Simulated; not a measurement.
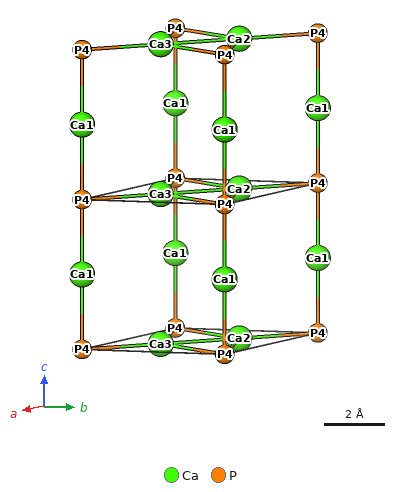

Fig. 1: The structure as given in the input (ball-and-stick view of the cell of the calculation, repeated 1 × 1 × 2, seen at an oblique angle; atoms are numbered from 1 in the order of the input). Near neighbours in the crystal (not all of them lie inside the picture): Ca has 2 P at 2.58 Å; Ca has 3 Ca at 2.82 Å and 3 P at 2.82 Å; P has 8 Ca at 2.58 to 2.82 Å.

## Ca$_{3}$P: single-point calculation

The run: single-point calculation of Ca$_{3}$P (P6/mmm, 4 atoms in the cell). Method and program: DFT PBE, scalar-relativistic, plane waves, PAW, no spin polarisation.

The structure was made by swapping elements on the sites of another compound; it need not be a known phase. It belongs to a series of runs on one base structure; here: Li3N type (P6/mmm, No. 191). Figures and captions count atoms from 1; the log counts them from 0 in places.

### Input file
```yaml
crystal:
  lattice:
    - [4.8862395959, 0.0, 0.0]
    - [-2.443119798, 4.2316076191, 0.0]
    - [0.0, 0.0, 5.1569188432]
  atoms:
    - { symbol: Ca, position: [0.0, 0.0, 0.5] }
    - { symbol: Ca, position: [0.3333333333, 0.6666666667, 0.0] }
    - { symbol: Ca, position: [0.6666666667, 0.3333333333, 0.0] }
    - { symbol: P, position: [0.0, 0.0, 0.0] }
basis:
  ecutwfc: 420
kpoints:
  mp_grid: { grid: [6, 6, 4] }
hamiltonian:
  xc: pbe
scf:
  occupations: { method: gaussian, width: 0.1 }
  lower_state_search: "off"
output:
  forces: true
  stress: true
  eigenvalues: true
```

Machine: 1 thread of Arm Neoverse V2, 24 GiB of memory available, shared host.

Launch command:
```bash
dft run input.yaml --threads 1 --pin off --max-ram 2560MiB --backend cpu --events-out ev --progress --plain --runs-dir out
```

### Log
```
Engine: dft, aarch64-unknown-linux-gnu
Pseudopotentials: kind: paw
Pseudopotential: Ca, paw, valence charge 10, recommended cutoff 420 eV (normal), Ca.paw
Pseudopotential: P, paw, valence charge 5, recommended cutoff 420 eV (normal), P.paw
Functional definition: PBE
  parameter kappa = 0.804
  parameter beta = 0.06672455060314922
  exchange = pbe_x(kappa = kappa, mu = beta*pi^2/3)
  correlation = pbe_c(beta = beta)
Crystal: 4 atoms, lattice volume = 106.628 Å³
Basis set: ecut = 420 eV, 2099 PW (Γ), exchange–correlation on 72×72×72 points (8 copies of the dense FFT grid, shifted against one another)
Bands: 22, of which v1, the nominal top of the filled ones, is band 18 counted from 1 (17 counted from 0)
Symmetry: 24 space group operations
Space group: P6/mmm (ITA 191), of the structure as read, at distance tolerance 4.7e-5 Å
k-points: 21 of 144
Non-local potential: Ca, projectors of the file, l = 0: 3, l = 1: 2, l = 2: 2
Non-local potential: P, projectors of the file, l = 0: 2, l = 1: 2, l = 2: 2
PAW form: soft (Blöchl's): semilocal exchange-correlation on the pseudo side does not see the compensation charge
PAW one-centre angular grid: Ca, 110 points (default); XC on 64 Gauss nodes
PAW one-centre angular grid: P, 110 points (default); XC on 64 Gauss nodes
Initial density: superposition of atomic densities (neutral atoms: chi_scale 0, normalization atom), corrected by the library's trained network
Initial wavefunctions: pseudopotential atomic-orbital guess
Functional: x = pbe(κ = 0.804, μ = 0.2195149727645171), c = pbe(β = 0.06672455060314922)
SCF iter   1: F=—  HF=-6206.992332 eV  |F-HF|=—  |Δ(HF+E_count)|=         —  Δρ=3.50e-3  dr2=1.70e-2  ethr=1.77e-3  ⟨swp⟩=8.3  Hψ=2625  notcnv=0
preconditioner: auto → Kerker (q_TF=auto, 2.266 Å⁻¹)  [metal: Δε(μ)=0.060 eV  Ē_g=5.074 eV  σ=0.100 eV  W_gap=0.31  n_scr=20 (ndim 8)  ℏωp=11.9 eV  f_vac=0.000  D(μ)=2.65/eV (n_scr^D=20)]
SCF iter   2: F=—  HF=-6206.992662 eV  |F-HF|=—  |Δ(HF+E_count)|=   3.30e-4  Δρ=2.17e-3  dr2=7.74e-3  ethr=4.86e-5  ⟨swp⟩=2.0  Hψ=742  notcnv=0  defer=2
SCF iter   3: F=—  HF=-6206.992393 eV  |F-HF|=—  |Δ(HF+E_count)|=   2.69e-4  Δρ=6.45e-4  dr2=5.75e-4  ethr=2.21e-5  ⟨swp⟩=2.0  Hψ=578  notcnv=0  defer=2
SCF iter   4: F=—  HF=-6206.992431 eV  |F-HF|=—  |Δ(HF+E_count)|=   3.79e-5  Δρ=2.02e-4  dr2=5.27e-5  ethr=1.64e-6  ⟨swp⟩=2.0  Hψ=577  notcnv=0  defer=2
SCF iter   5: F=—  HF=-6206.992378 eV  |F-HF|=—  |Δ(HF+E_count)|=   5.30e-5  Δρ=4.72e-5  dr2=4.39e-6  ethr=1.50e-7  ⟨swp⟩=2.0  Hψ=572  notcnv=0  defer=2
SCF iter   6: F=—  HF=-6206.992379 eV  |F-HF|=—  |Δ(HF+E_count)|=   8.34e-7  Δρ=1.13e-5  dr2=3.68e-7  ethr=1.26e-8  ⟨swp⟩=2.1  Hψ=558  notcnv=0  defer=2
SCF iter   7: F=-6206.992379 eV  HF=-6206.992379 eV  |F-HF|=1.12e-8  |Δ(HF+E_count)|=   4.76e-8  Δρ=2.57e-6  dr2=1.93e-8  ethr=2.86e-10  ⟨swp⟩=8.4  Hψ=2407  notcnv=0
SCF 1 converged in 7 iterations: F = -6206.992379 eV  dr2 = 1.93e-8
  greatest PAW one-centre occupation: 0.995 electrons in one spin orbital (limit 2), on the Ca atom at site 0 (counted from 0), in its partial waves of l = 0
SCF converged after 7 iterations
Free energy (F): -6206.992379 eV
Harris-Foulkes:  -6206.992379 eV  (|F-HF|=1.12e-8)
Internal energy: -6206.979182 eV  (E = F + TS)
E sigma→0 (E₀):  -6206.985780 eV
Entropy (-TS):   -0.013197 eV (-3.299 meV/atom)
Fermi energy:    7.797047 eV
--- Per-component energies (eV) ---
  E_band       = -426.302270
  E_kinetic    = 916.736010
  E_local      = -2539.082188  (includes V_loc(G=0)·N_el)
  E_nonlocal   = 227.168206
  E_hartree    = 875.319761
  E_xc         = -477.279287
  E_vxc        = -579.817273  (∫ρ·V_xc dr)
  E_paw        = -3145.224557  (= ΣΔE_a)
  E_vpaw       = -201.951896  (= ΣTr[D̂ρ^β])
  E_aug_tail   = -0.000016  (compensation charges beyond the density's cutoff)
  E_ewald      = -2064.617109
  E_smearing   = -0.013197  (= −TS)
  E_closure    = 0.000000  (closes the sum)
  Σ components = -6206.992379   (vs F -6206.992379, Δ=0.00e0)
--- Forces (eV/Å), atoms counted from 1 ---
  atom   1  Ca     0.00000000     0.00000000     0.00000000
  atom   2  Ca     0.00000000     0.00000000     0.00000000
  atom   3  Ca    -0.00000000    -0.00000000     0.00000000
  atom   4  P     -0.00000000    -0.00000000     0.00000000
  max |Σ_I F_I| component: 9.25e-18 eV/Å
--- Stress (GPa, compression-positive) ---
       10.362489       0.000000       0.000000
        0.000000      10.362489       0.000000
        0.000000       0.000000      11.103650
  P = ⅓ Tr σ = 10.6095 GPa (106.095 kbar)
--- Band table (eV; the first three rows and the last of 21) ---
  k-point 0: bands = ["-34.1081", "-33.7964", "-33.1429", "-15.5608", "-15.5608", "-15.0478", "-14.7665", "-14.7266", "-14.7266", "-14.2747", "-14.1878", "-14.1878", "-3.1946", "4.3121", "4.3121", "5.5491", "5.5650", "9.3277", "9.3277", "9.3544", "9.3544", "9.3984"]
  k-point 1: bands = ["-34.1079", "-33.7964", "-33.1429", "-15.5606", "-15.5606", "-15.0443", "-14.7675", "-14.7243", "-14.7243", "-14.2962", "-14.1899", "-14.1899", "-2.9930", "4.2191", "4.2191", "4.4297", "6.3628", "8.7119", "8.7119", "9.7544", "9.7929", "9.7929"]
  k-point 2: bands = ["-34.1078", "-33.7964", "-33.1428", "-15.5605", "-15.5605", "-15.0405", "-14.7685", "-14.7220", "-14.7220", "-14.3178", "-14.1921", "-14.1921", "-2.7701", "3.7344", "4.1327", "4.1327", "7.1809", "8.4541", "8.4541", "8.8049", "9.9713", "10.0376"]
  k-point 20: bands = ["-33.9540", "-33.9540", "-33.1424", "-15.7418", "-15.1486", "-15.1486", "-14.9091", "-14.9091", "-14.5569", "-14.3021", "-14.1939", "-14.1939", "-2.3697", "3.8742", "4.1477", "4.1477", "7.4381", "7.4381", "8.6225", "8.6225", "8.9125", "8.9402"]
```

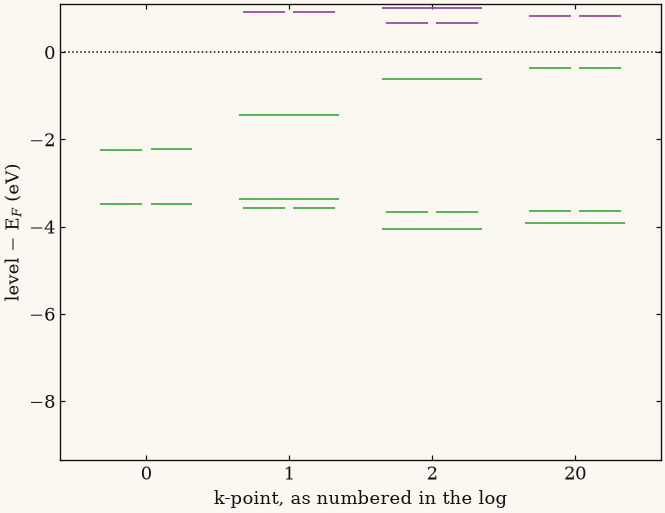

Fig. 2: Kohn–Sham levels near the Fermi level (dotted) at the few k-points that the log prints; levels within 0.02 eV of each other stand side by side. The system is metallic on the full mesh.

### Results in brief

- outcome: converged
- space group (tolerance 0.01 Å): P6/mmm (191)
- electrons treated: 35
- free energy: −6206.9924 eV
- Fermi energy: 7.797 eV
- gap on the k-point mesh: none (metallic)
- pressure: 10.61 GPa
- largest force (length of the vector): under 0.001 eV/Å
- wall time: 2.5 s
- peak memory: 0.34 GiB

The cell is under a pressure of 10.6 GPa at this level, so it is not at its equilibrium volume.
